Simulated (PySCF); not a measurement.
## C4H12Si (charge +1): geometry relaxation (part 1 of 3)

C4H12Si, charge +1, multiplicity 2, computed with HF/3-21G, UHF (PySCF 2.14.0).

The atoms were displaced at random from an optimised geometry. The geometry is that of the parent species in another charge or spin state.

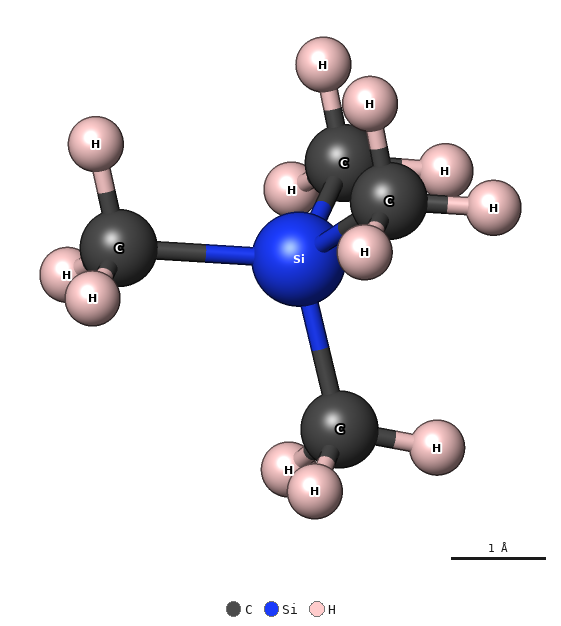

The starting structure (ball-and-stick view, seen on its broad side). Bond lengths as drawn: C–H 1.04 to 1.15 Å and C–Si 1.88 to 1.95 Å.

The input (job.py)
```python
import numpy
from pyscf import gto, scf, symm
from pyscf.hessian import thermo
from pyscf.geomopt.geometric_solver import kernel as optimise

mol = gto.Mole()
mol.atom = 'mol.xyz'
mol.max_memory = 1860
mol.spin = 1
mol.basis = '3-21g'
mol.charge = 1
mol.verbose = 3
mol.build()

myscf = scf.UHF(mol)
myscf.conv_tol = 1e-10
myscf = myscf.newton()
converged, mol_eq = optimise(myscf, maxsteps=80)
print('converged:', converged)
print(mol_eq.tostring())

myscf.reset(mol_eq)
mol = mol_eq
myscf.kernel()
energy = myscf.e_tot
print(f'total energy: {energy:.8f} hartree')
hess = myscf.Hessian().kernel()
modes = thermo.harmonic_analysis(mol, hess)
print('frequencies (1/cm)', numpy.round(modes['freq_wavenumber'], 1))
symm.geom.TOLERANCE = 1e-3  # for the symmetry number
th = thermo.thermo(myscf, modes['freq_au'], 298.15, 101325)
thermo.dump_thermo(mol, th)
```

File mol.xyz
```
17
C4H12Si
C     -0.372298     0.836242    -1.646035
Si     0.014170     0.006151     0.004001
C      1.642869     0.629650     0.696286
C      0.134902    -1.868568    -0.288854
C     -1.452468     0.396701     1.234394
H     -0.454520     1.956877    -1.537510
H     -1.317854     0.525708    -2.102763
H      0.383240     0.710327    -2.409065
H      1.893281     0.142712     1.629011
H      1.625887     1.711148     0.929788
H      2.494574     0.466840    -0.006834
H      0.350406    -2.415115     0.615209
H      0.950862    -2.145823    -1.014609
H     -0.800238    -2.297039    -0.671062
H     -2.358225     0.030807     0.881489
H     -1.229266    -0.158415     2.222346
H     -1.505161     1.412923     1.450048
```

Launch command:
```bash
OMP_NUM_THREADS=1 python job.py
```

What the program printed
```
#|     Arguments passed to driver run_optimizer():      |#
customengine              <pyscf.geomopt.geometric_solver.PySCFEngine object>
maxiter                   80
----------------------------------------------------------
Custom engine selected.
Bonds will be generated from interatomic distances less than 1.20 times sum of covalent radii
51 internal coordinates being used (instead of 51 Cartesians)
Internal coordinate system (atoms numbered from 1):
Distance 1-2
Distance 1-6
Distance 1-7
Distance 1-8
Distance 2-3
Distance 2-4
Distance 2-5
Distance 3-9
Distance 3-10
Distance 3-11
Distance 4-12
Distance 4-13
Distance 4-14
Distance 5-15
Distance 5-16
Distance 5-17
Angle 2-1-6
Angle 2-1-7
Angle 2-1-8
Angle 6-1-7
Angle 6-1-8
Angle 7-1-8
Angle 1-2-3
Angle 1-2-4
Angle 1-2-5
Angle 3-2-4
Angle 3-2-5
Angle 4-2-5
Angle 2-3-9
Angle 2-3-10
Angle 2-3-11
Angle 9-3-10
Angle 9-3-11
Angle 10-3-11
Angle 2-4-12
Angle 2-4-13
Angle 2-4-14
Angle 12-4-13
Angle 12-4-14
Angle 13-4-14
Angle 2-5-15
Angle 2-5-16
Angle 2-5-17
Angle 15-5-16
Angle 15-5-17
Angle 16-5-17
Dihedral 6-1-2-3
Dihedral 6-1-2-4
Dihedral 6-1-2-5
Dihedral 7-1-2-3
Dihedral 7-1-2-4
Dihedral 7-1-2-5
Dihedral 8-1-2-3
Dihedral 8-1-2-4
Dihedral 8-1-2-5
Dihedral 1-2-3-9
Dihedral 1-2-3-10
Dihedral 1-2-3-11
Dihedral 4-2-3-9
Dihedral 4-2-3-10
Dihedral 4-2-3-11
Dihedral 5-2-3-9
Dihedral 5-2-3-10
Dihedral 5-2-3-11
Dihedral 1-2-4-12
Dihedral 1-2-4-13
Dihedral 1-2-4-14
Dihedral 3-2-4-12
Dihedral 3-2-4-13
Dihedral 3-2-4-14
Dihedral 5-2-4-12
Dihedral 5-2-4-13
Dihedral 5-2-4-14
Dihedral 1-2-5-15
Dihedral 1-2-5-16
Dihedral 1-2-5-17
Dihedral 3-2-5-15
Dihedral 3-2-5-16
Dihedral 3-2-5-17
Dihedral 4-2-5-15
Dihedral 4-2-5-16
Dihedral 4-2-5-17
Translation-X 1-17
Translation-Y 1-17
Translation-Z 1-17
Rotation-A 1-17
Rotation-B 1-17
Rotation-C 1-17
<class 'geometric.internal.Distance'> : 16
<class 'geometric.internal.Angle'> : 30
<class 'geometric.internal.Dihedral'> : 36
<class 'geometric.internal.TranslationX'> : 1
<class 'geometric.internal.TranslationY'> : 1
<class 'geometric.internal.TranslationZ'> : 1
<class 'geometric.internal.RotationA'> : 1
<class 'geometric.internal.RotationB'> : 1
<class 'geometric.internal.RotationC'> : 1
> ===== Optimization Info: ====
> Job type: Energy minimization
> Maximum number of optimization cycles: 80
> Initial / maximum trust radius (Angstrom): 0.100 / 0.300
> Convergence Criteria:
> Will converge when all 5 criteria are reached:
>  |Delta-E| < 1.00e-06
>  RMS-Grad  < 3.00e-04
>  Max-Grad  < 4.50e-04
>  RMS-Disp  < 1.20e-03
>  Max-Disp  < 1.80e-03
> === End Optimization Info ===

Geometry optimization cycle 1
Cartesian coordinates (Angstrom)
 Atom        New coordinates             dX        dY        dZ
   C  -0.372298   0.836242  -1.646035    0.000000  0.000000  0.000000
  Si   0.014170   0.006151   0.004001    0.000000  0.000000  0.000000
   C   1.642869   0.629650   0.696286   -0.000000  0.000000  0.000000
   C   0.134902  -1.868568  -0.288854    0.000000  0.000000  0.000000
   C  -1.452468   0.396701   1.234394    0.000000 -0.000000 -0.000000
   H  -0.454520   1.956877  -1.537510    0.000000  0.000000  0.000000
   H  -1.317854   0.525708  -2.102763    0.000000  0.000000  0.000000
   H   0.383240   0.710327  -2.409065    0.000000  0.000000  0.000000
   H   1.893281   0.142712   1.629011    0.000000  0.000000  0.000000
   H   1.625887   1.711148   0.929788    0.000000  0.000000  0.000000
   H   2.494574   0.466840  -0.006834    0.000000  0.000000  0.000000
   H   0.350406  -2.415115   0.615209    0.000000  0.000000  0.000000
   H   0.950862  -2.145823  -1.014609    0.000000  0.000000  0.000000
   H  -0.800238  -2.297039  -0.671062    0.000000  0.000000  0.000000
   H  -2.358225   0.030807   0.881489    0.000000  0.000000  0.000000
   H  -1.229266  -0.158415   2.222346    0.000000  0.000000  0.000000
   H  -1.505161   1.412923   1.450048    0.000000  0.000000  0.000000

WARN: Mole.unit (angstrom) is changed to Bohr

WARN: HOMO -0.315277043472914 >= LUMO -0.315277043472914

converged SCF energy = -444.677533977797  <S^2> = 0.75897104  2S+1 = 2.008951
--------------- SecondOrderUHF_Scanner gradients ---------------
         x                y                z
0 C     0.0387488862    -0.0508627405     0.0019334367
1 Si    -0.0862936725     0.0344898683     0.0787531575
2 C    -0.0100408434    -0.0266496433    -0.0194398557
3 C     0.0114916070     0.0200481539     0.0007373287
4 C     0.0411633615     0.0218221122    -0.1117379071
5 H    -0.0011539586     0.0238452964     0.0002225798
6 H    -0.0051371803     0.0018691103    -0.0051887091
7 H    -0.0119815008     0.0117563657    -0.0059015461
8 H    -0.0030785292     0.0042043362    -0.0013717228
9 H    -0.0007386928     0.0115310418     0.0059642217
10 H     0.0198501641     0.0014075780    -0.0056700313
11 H    -0.0032917789     0.0019624222    -0.0060328499
12 H     0.0159932548    -0.0170475256    -0.0127342945
13 H    -0.0070078704    -0.0044676355     0.0012015801
14 H     0.0240315903     0.0152327166     0.0313452760
15 H    -0.0116322043    -0.0101185761     0.0393860963
16 H    -0.0109226328    -0.0390228805     0.0085332398
----------------------------------------------
cycle 1: E = -444.677533978  dE = -444.678  norm(grad) = 0.207378
Step    0 : Gradient = 5.030e-02/1.218e-01 (rms/max) Energy = -444.6775339778
Hessian Eigenvalues: 2.30000e-02 2.30000e-02 2.30000e-02 ... 3.62144e-01 4.12672e-01 4.14894e-01

Geometry optimization cycle 2
Cartesian coordinates (Angstrom)
 Atom        New coordinates             dX        dY        dZ
   C  -0.419610   0.884300  -1.643891   -0.047312  0.048058  0.002144
  Si   0.102439  -0.028670  -0.069926    0.088269 -0.034821 -0.073927
   C   1.671565   0.649897   0.736752    0.028696  0.020247  0.040466
   C   0.115683  -1.911013  -0.266561   -0.019219 -0.042445  0.022293
   C  -1.493981   0.394592   1.267180   -0.041513 -0.002109  0.032786
   H  -0.502769   1.960946  -1.512093   -0.048249  0.004069  0.025417
   H  -1.359812   0.540376  -2.063874   -0.041958  0.014668  0.038889
   H   0.368447   0.706409  -2.374708   -0.014793 -0.003918  0.034357
   H   1.937339   0.142858   1.660987    0.044058  0.000146  0.031976
   H   1.636670   1.714892   0.948599    0.010783  0.003744  0.018811
   H   2.472617   0.486429   0.022373   -0.021957  0.019589  0.029207
   H   0.347119  -2.449611   0.649997   -0.003287 -0.034496  0.034788
   H   0.902287  -2.124211  -0.983721   -0.048575  0.021612  0.030888
   H  -0.812717  -2.311902  -0.662419   -0.012479 -0.014863  0.008643
   H  -2.373592  -0.007213   0.773381   -0.015367 -0.038020 -0.108108
   H  -1.141728  -0.180436   2.119759    0.087538 -0.022021 -0.102587
   H  -1.449796   1.473483   1.384005    0.055365  0.060560 -0.066043
converged SCF energy = -444.725879289147  <S^2> = 0.75751999  2S+1 = 2.0075059
--------------- SecondOrderUHF_Scanner gradients ---------------
         x                y                z
0 C     0.0090760521    -0.0084168888    -0.0034194366
1 Si    -0.0348037931     0.0104803566     0.0321381423
2 C     0.0057369560    -0.0049952590    -0.0116049458
3 C     0.0093935641     0.0017988311    -0.0093477270
4 C     0.0296812043    -0.0060623328    -0.0294883065
5 H    -0.0021166615     0.0019724977    -0.0010254520
6 H    -0.0020829301     0.0027923794    -0.0005196419
7 H     0.0000253011     0.0009461243     0.0007334461
8 H     0.0005988477     0.0011476849     0.0026639781
9 H     0.0011800774     0.0008633438     0.0021297998
10 H    -0.0025892009     0.0008931670     0.0016590652
11 H    -0.0007406325    -0.0025897274     0.0017609698
12 H    -0.0022693787     0.0014746934     0.0021669721
13 H    -0.0010508330    -0.0015100568     0.0007957179
14 H    -0.0064874702    -0.0024527136     0.0019514991
15 H    -0.0016725223    -0.0011475613     0.0046518448
16 H    -0.0018785803     0.0048054617     0.0047540744
----------------------------------------------
cycle 2: E = -444.725879289  dE = -0.0483453  norm(grad) = 0.0698559
Step    1 : Displace = 7.284e-02/1.366e-01 (rms/max) Trust = 1.000e-01 (=) Grad = 1.694e-02/4.852e-02 (rms/max) E (change) = -444.7258792891 (-4.835e-02) Quality = 1.229
Hessian Eigenvalues: 2.29996e-02 2.30000e-02 2.30000e-02 ... 3.62980e-01 4.13713e-01 4.42632e-01

Geometry optimization cycle 3
Cartesian coordinates (Angstrom)
 Atom        New coordinates             dX        dY        dZ
   C  -0.427676   0.904432  -1.649340   -0.008066  0.020132 -0.005449
  Si   0.161919  -0.048374  -0.126533    0.059480 -0.019705 -0.056608
   C   1.679085   0.659550   0.745862    0.007520  0.009653  0.009110
   C   0.111250  -1.929613  -0.265900   -0.004433 -0.018599  0.000661
   C  -1.519692   0.395147   1.303706   -0.025711  0.000556  0.036526
   H  -0.507197   1.968180  -1.483424   -0.004428  0.007235  0.028670
   H  -1.366205   0.531274  -2.038895   -0.006393 -0.009103  0.024979
   H   0.340134   0.735949  -2.406425   -0.028313  0.029540 -0.031717
   H   1.920626   0.137841   1.664923   -0.016713 -0.005017  0.003937
   H   1.602184   1.719522   0.948852   -0.034485  0.004630  0.000253
   H   2.509573   0.514518   0.055537    0.036956  0.028089  0.033164
   H   0.339041  -2.434251   0.665951   -0.008078  0.015360  0.015953
   H   0.889062  -2.189165  -0.982982   -0.013226 -0.064954  0.000739
   H  -0.828640  -2.302766  -0.652230   -0.015923  0.009136  0.010189
   H  -2.351618  -0.006927   0.741818    0.021974  0.000286 -0.031563
   H  -1.126679  -0.185797   2.113845    0.015048 -0.005361 -0.005914
   H  -1.425004   1.471606   1.351075    0.024792 -0.001877 -0.032930
converged SCF energy = -444.734666409852  <S^2> = 0.75736191  2S+1 = 2.0073484
--------------- SecondOrderUHF_Scanner gradients ---------------
         x                y                z
0 C    -0.0002636756     0.0043221574    -0.0033357953
1 Si    -0.0169573157     0.0030748821     0.0162461401
2 C     0.0039406292     0.0012714409    -0.0019199566
3 C     0.0023254846    -0.0024583204    -0.0025809525
4 C     0.0113135570    -0.0065882868    -0.0017112567
5 H    -0.0001148901    -0.0027322014    -0.0003174450
6 H     0.0006211830     0.0000689973     0.0007595042
7 H     0.0016714996    -0.0018935680     0.0017635855
8 H     0.0000577543    -0.0001626936     0.0000606354
9 H     0.0002103924    -0.0012417666    -0.0001496715
10 H    -0.0019609516    -0.0007365517    -0.0007521259
11 H    -0.0000181942    -0.0001821192     0.0000851728
12 H    -0.0004660725     0.0025693488     0.0004158633
13 H     0.0007955976     0.0003410764     0.0002144357
14 H    -0.0021979567    -0.0009974419    -0.0027195724
15 H     0.0002349995     0.0018880928    -0.0050437531
16 H     0.0008079591     0.0034569540    -0.0010148079
----------------------------------------------
cycle 3: E = -444.73466641  dE = -0.00878712  norm(grad) = 0.0298742
Step    2 : Displace = 4.072e-02/8.444e-02 (rms/max) Trust = 1.414e-01 (+) Grad = 7.246e-03/2.368e-02 (rms/max) E (change) = -444.7346664099 (-8.787e-03) Quality = 1.346
Hessian Eigenvalues: 2.29914e-02 2.30000e-02 2.30000e-02 ... 3.63221e-01 4.13703e-01 4.38064e-01

Geometry optimization cycle 4
Cartesian coordinates (Angstrom)
 Atom        New coordinates             dX        dY        dZ
   C  -0.419294   0.912686  -1.675736    0.008383  0.008254 -0.026396
  Si   0.229733  -0.067162  -0.196287    0.067814 -0.018787 -0.069754
   C   1.691384   0.666320   0.745730    0.012299  0.006770 -0.000132
   C   0.114206  -1.947446  -0.275438    0.002956 -0.017833 -0.009538
   C  -1.531791   0.393214   1.332504   -0.012098 -0.001934  0.028799
   H  -0.503041   1.971177  -1.471702    0.004155  0.002997  0.011721
   H  -1.366203   0.532630  -2.038288    0.000001  0.001356  0.000607
   H   0.307324   0.788331  -2.481433   -0.032810  0.052382 -0.075009
   H   1.898907   0.141149   1.670023   -0.021719  0.003308  0.005099
   H   1.571905   1.722974   0.946738   -0.030280  0.003452 -0.002114
   H   2.569335   0.554098   0.107773    0.059762  0.039580  0.052236
   H   0.327099  -2.417421   0.676732   -0.011941  0.016830  0.010782
   H   0.873884  -2.286180  -0.981054   -0.015178 -0.097014  0.001928
   H  -0.842782  -2.294594  -0.644230   -0.014142  0.008172  0.008000
   H  -2.349317  -0.006704   0.757541    0.002301  0.000223  0.015723
   H  -1.142430  -0.186406   2.150554   -0.015750 -0.000609  0.036709
   H  -1.428757   1.464459   1.362414   -0.003752 -0.007147  0.011338
converged SCF energy = -444.738999368649  <S^2> = 0.75700986  2S+1 = 2.0069976
```

The PySCF run behind this (17 atoms in its input) took 82 s on one thread of Arm Neoverse V1. The host was shared with other jobs, which can slow a run.
